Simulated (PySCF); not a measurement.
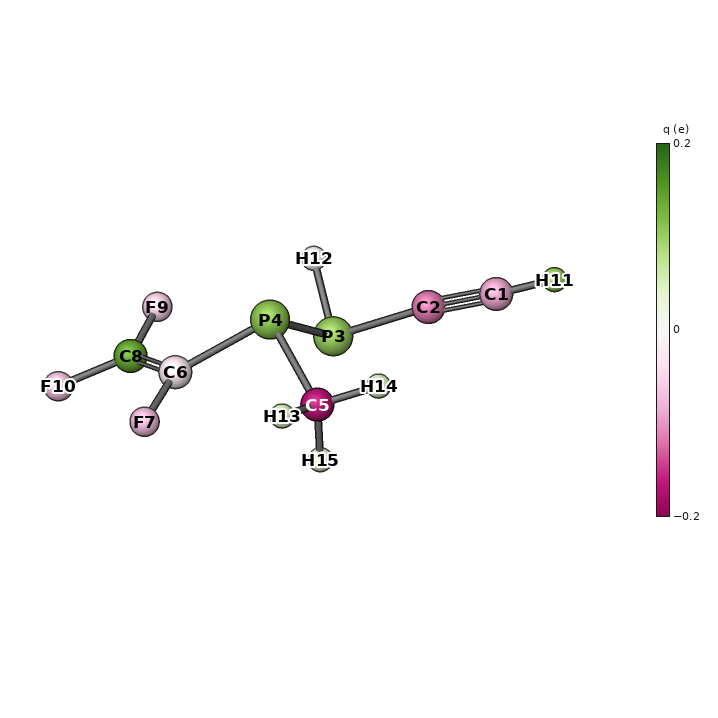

Atoms are coloured by their Hirshfeld charges. The geometry was computed by an optimisation with GFN2-xTB. No frequency run is at hand to confirm it as a minimum. Properties computed with PBE0/pcSseg-1, gas phase (PySCF 2.14.0).

Give the Hirshfeld charges atom by atom.

```json
{"atom": "C1", "value (e)": "−0.09"}
{"atom": "C2", "value (e)": "−0.12"}
{"atom": "P3", "value (e)": "0.10"}
{"atom": "P4", "value (e)": "0.11"}
{"atom": "C5", "value (e)": "−0.17"}
{"atom": "C6", "value (e)": "−0.02"}
{"atom": "F7", "value (e)": "−0.07"}
{"atom": "C8", "value (e)": "0.14"}
{"atom": "F9", "value (e)": "−0.05"}
{"atom": "F10", "value (e)": "−0.06"}
{"atom": "H11", "value (e)": "0.10"}
{"atom": "H12", "value (e)": "0.00"}
{"atom": "H13", "value (e)": "0.05"}
{"atom": "H14", "value (e)": "0.04"}
{"atom": "H15", "value (e)": "0.04"}
```

The geometry is semi-empirical. Around P such bond lengths and angles can be off by a tenth of an ångström or more and by several degrees, and values that hang on the shape move with them.

Cost: the PBE0/pcSseg-1 NMR shielding run behind this (15 atoms in its input) needed 2.6 min of wall time on one thread (processor not recorded).
